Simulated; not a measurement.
# States layer by layer in Ca/Nb(110)

The density of states of Ca/Nb(110), projected onto the atoms of each layer (PBEsol, 6 × 6 k-points in the plane). Symbols along the top name the layers, the dashed line is the Fermi level. The brightest or darkest 1 % of values share one colour.

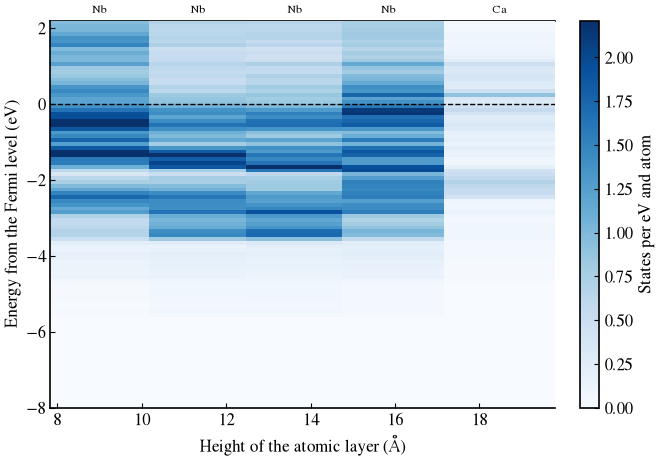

The filled Ca states in this window gather around −2.1 eV: 51 % of them lie within 0.75 eV of it. Within 1 eV of the Fermi level the Nb layer at 9.0 Å has the most states, 1.49 per eV and atom, and the Ca layer at 18.5 Å the fewest, 0.36. There is one Ca atom to 15.4 Å² of surface. Ca sits on the upper face alone, in hollows; whether it would rather sit elsewhere isn't told here. The lower face is bare. Only some of the empty bands were computed, so the map stops below the last of them and may lack states near its top.

Measured cost: 4.4 min on 4 threads of Intel Xeon Platinum 8375C at 2.90GHz (Ice Lake), shared host (relaxation of atoms and DOS, PBEsol, CaNb8, 18 atoms, k-mesh 6×6×1, cutoff 420 eV).
